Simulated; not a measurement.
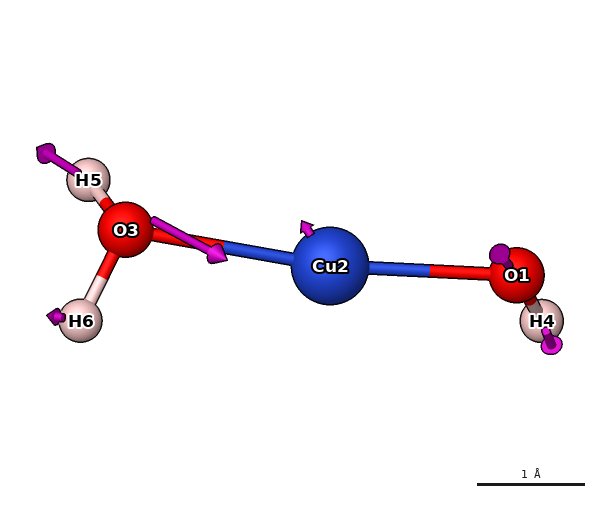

Arrows show the forces on the atoms, 0.6 Å of arrow for 1 eV/Å; forces under a tenth of the largest aren't drawn. The species is neutral and a spin singlet. Level of theory: PBE0-D4/def2-TZVPP.

> On which atom is the force largest, and how large is it?

On O3: 1.72 eV/Å.

> Which bond do the forces act along most?

O3–H5, now 0.939 Å: the forces push its atoms apart, so a first step downhill lengthens it.

List the force components in the frame of the picture (x right, y up, z towards the viewer), in eV/Å.

| atom | Fx | Fy | Fz |
| --- | --- | --- | --- |
| O1 | −0.24 | 0.30 | 0.72 |
| Cu2 | −0.16 | 0.25 | −0.01 |
| O3 | 1.18 | −0.63 | 1.08 |
| H4 | 0.15 | −0.38 | −0.67 |
| H5 | −0.66 | 0.41 | −0.96 |
| H6 | −0.28 | 0.04 | −0.17 |

The PBE0-D4/def2-TZVPP run behind this (6 atoms in its input) took 1.8 s on 4 threads (processor not recorded). The program was a development build.
